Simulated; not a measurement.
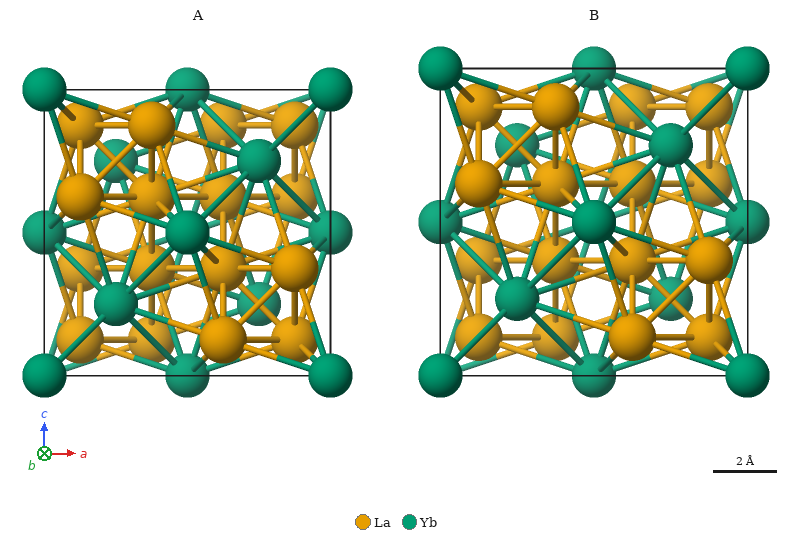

Two geometries of crystalline La$_{2}$Yb (a generated structure, set up in Fd-3m), drawn at one scale. One is the start of a relaxation, the other its converged end. The picture is a ball-and-stick view of the conventional cell (4 times the calculation's cell), seen along the b axis. Lengths and directions refer to the drawn axes.

All numbers below come from an electronic-structure code, DFT, PAW plane waves, r2SCAN. Set-up: plane-wave cutoff 500 eV; k-point mesh 5 × 5 × 5; occupations fermi dirac; smearing width 0.1 eV; no spin polarisation; cell and atoms relaxed; at most 80 steps.

Q: Which of the two is the end point?

A: Structure B is the relaxed one. The start is a swapped structure. After 3 accepted moves (4 points after the start) the energy has fallen by 121 meV per atom. All forces vanish by symmetry, so only the cell relaxes. Pressure: 5.99 GPa at the start and −0.03 GPa at the end. The SCF was repeated once at an unchanged geometry on a basis and grid sized afresh for the cell, which shifted the energy by 1.5 meV per atom at most. No atom moves by more than 0.005 Å relative to the cell. The volume changes by +23.8 %, with a = b = c 9.128 → 9.800 Å (+7.4 %). Some distances before and after: Yb–Yb 3.952 → 4.243 Å, La–Yb 3.784 → 4.063 Å, La–La 3.227 → 3.465 Å. The space group stays Fd-3m (No. 227).

Limits of the set-up: 4f states are treated without a Hubbard U.

Timing: the run behind this (6 atoms in its input) took 2.1 min of wall time on 2 threads of Arm Neoverse V1, with a peak memory of 1.3 GiB. Command: `dft run input.yaml --threads 2 --pin off --max-ram 2560MiB --backend cpu --events-out ev --progress --plain --runs-dir out`. The host was shared, so the time is rough. The program was a development build.
